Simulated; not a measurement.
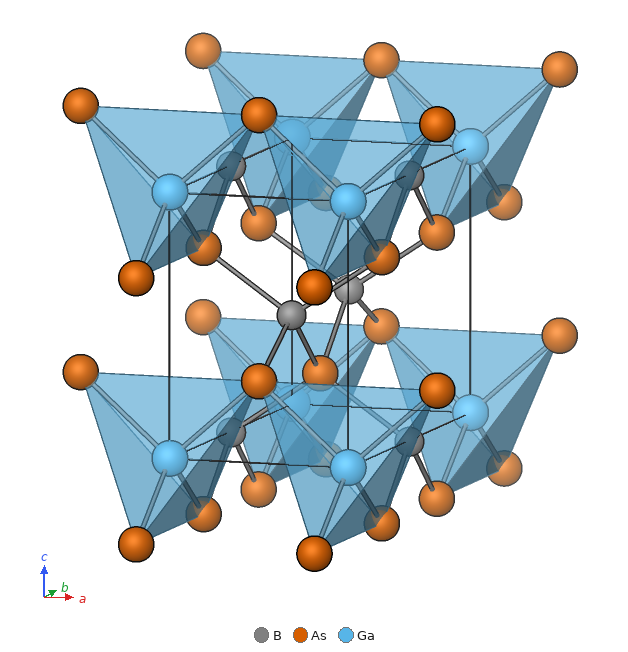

Polyhedral drawing of the structure, looking slightly off an axis. The conventional unit cell is outlined; an atom on or near a face, edge or corner is repeated at each equivalent position. Some atoms of the next cells are drawn as well.

GaB3As4, space group Pmm2 (No. 25), a = 3.516 Å, b = 7.100 Å, c = 5.031 Å, α = 90.00°, β = 90.00°, γ = 90.00°. The structure was taken from a structure type filled with these elements by a generator (whether the compound takes this form wasn't checked). Earlier steps of the study, as a rule a relaxation of our own, may have changed the cell and positions, so they can lie some per cent off the listed ones. A calculation with the program used it as input.

This one geometry was computed with an electronic-structure code (DFT, plane waves, PAW) at five levels of theory: PBE, PBE0, PBE with spin-orbit coupling, r2SCAN and HSE06. It was relaxed beforehand with r2SCAN.

Which level gives the highest pressure at this volume, and what does that say about its equilibrium volume?

Answer. Highest: PBE (2.3 GPa) and PBE with spin-orbit coupling (2.3 GPa), which points to the largest equilibrium volume. Lowest, with the smallest volume: PBE0 (-0.5 GPa), r2SCAN (0.0 GPa) and HSE06 (-0.3 GPa). Levels within 0.5 GPa of each other can't be told apart.

How does the band gap change with the level of theory?

Answer. PBE with spin-orbit coupling: a gap of 0.44 eV, indirect; PBE: a gap of 0.46 eV, indirect; r2SCAN: a gap of 0.69 eV, indirect; HSE06: a gap of 1.12 eV, indirect; PBE0: a gap of 1.81 eV, indirect.

Collect the results in a table.

Answer.
| level | cutoff (eV) | k-mesh of the run's cell | gap (eV) | pressure (GPa) |
| --- | --- | --- | --- | --- |
| PBE | 420 | 8×4×6 | 0.46 | 2.3 |
| PBE0 | 420 | 4×2×4 | 1.81 | -0.5 |
| PBE with spin-orbit coupling | 420 | 8×4×6 | 0.44 | 2.3 |
| r2SCAN | 500 | 8×4×6 | 0.69 | 0.0 |
| HSE06 | 420 | 4×2×4 | 1.12 | -0.3 |

Gaps are taken on the k-mesh, the band path or extra points of each run.

Run times: 5 timed runs behind this (inputs of 8 atoms) needed 21 s to 2.2 min of wall time each (median 1.9 min), on 4 threads of Arm Neoverse V1. Of these: PBE band structure, 21 s; r2SCAN single point, 31 s; HSE06 single point, 2.2 min; PBE0 single point, 2.2 min. Launch command: `dft run input.yaml --threads 4 --pin off --max-ram 6451MiB --backend cpu --events-out ev --progress --plain --runs-dir out`. Each time covers all that its run computed. The hosts were shared with other jobs. The program was a development build.
